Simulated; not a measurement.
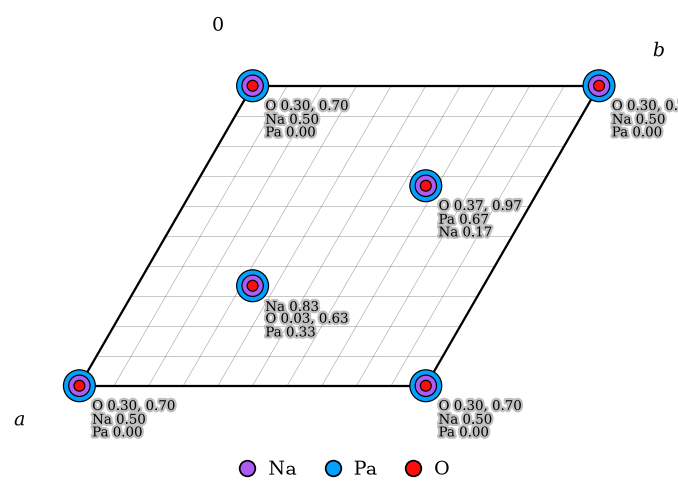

Plan of a unit cell projected along c (a down the page, b across); the numbers are heights as fractions of c, and atoms on the cell's edges are repeated. The grid marks tenths of a and b. Source: the end point of a relaxation at fixed volume with the program, DFT PBE+U, scalar-relativistic, plane waves, PAW; the starting structure was generated, so it need not be a known form of this composition. All values are computed from the atomic coordinates in the standard setting (tolerance 0.002 Å).

a = 3.685 Å, b = 3.685 Å, c = 26.679 Å, α = 90.00°, β = 90.00°, γ = 120.00°.

**What does the cell contain?**

3 Na, 3 Pa, 6 O: NaPaO2, Z = 3.

**Which space group?**

R-3m, No. 166, hexagonal axes, rhombohedral (trigonal, hexagonal axes).

**Give the independent sites, coordinates to two places.**

| atom | site | symmetry | x | y | z |
| --- | --- | --- | --- | --- | --- |
| Na | 3b | -3m | 0.67 | 0.33 | 0.83 |
| Pa | 3a | -3m | 0.00 | 0.00 | 0.00 |
| O | 6c | 3m | 0.33 | 0.67 | 0.97 |

Cost: the PBE+U fixed-volume relaxation behind this (4 atoms in its input) took 2 min of wall time on 2 threads (processor not recorded). The program was a development build.
